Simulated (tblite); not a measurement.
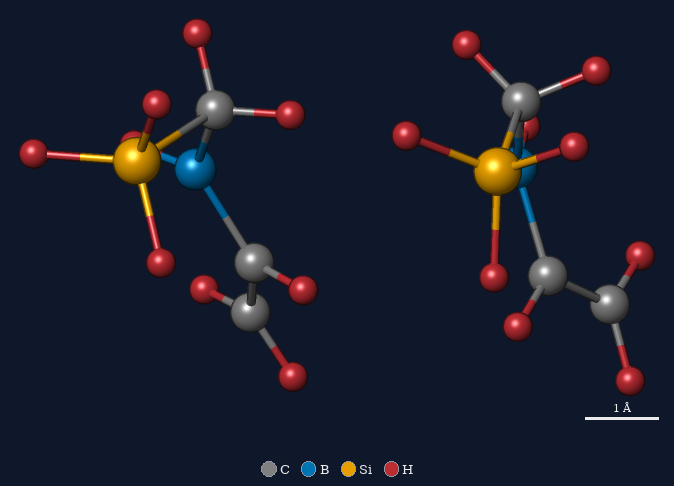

Two geometries of C$_{3}$H$_{9}$BSi, drawn at one scale. One is the start of a relaxation, the other its converged end. The picture is a ball-and-stick view, seen from a free direction.

Theory: tblite, GFN2-xTB geometry optimisation, gas phase. 

### Which geometry has the lower energy?

The left one is the relaxed one. An H atom moves most after the best rigid fit: 1.76 Å. By element the largest moves are H 1.76 Å, C 0.63 Å, Si 0.36 Å, B 0.28 Å. Among the contacts that change: C–Si 1.865 → 1.914 Å, B–H 1.205 → 1.174 Å, C–H 1.122 → 1.091 Å, B–C 1.574 → 1.553 Å. Bond angles that change, for instance: B–C–H 106.7° → 113.4°, C–C–H 116.8° → 123.2°, C–B–H 113.9° → 119.6°. Among other motions, groups turn about C–Si by about 50°. After 132 geometry steps the energy has fallen by 0.621 eV. Cost: 1.1 s on 1 thread of Arm Neoverse N1 (shared host).
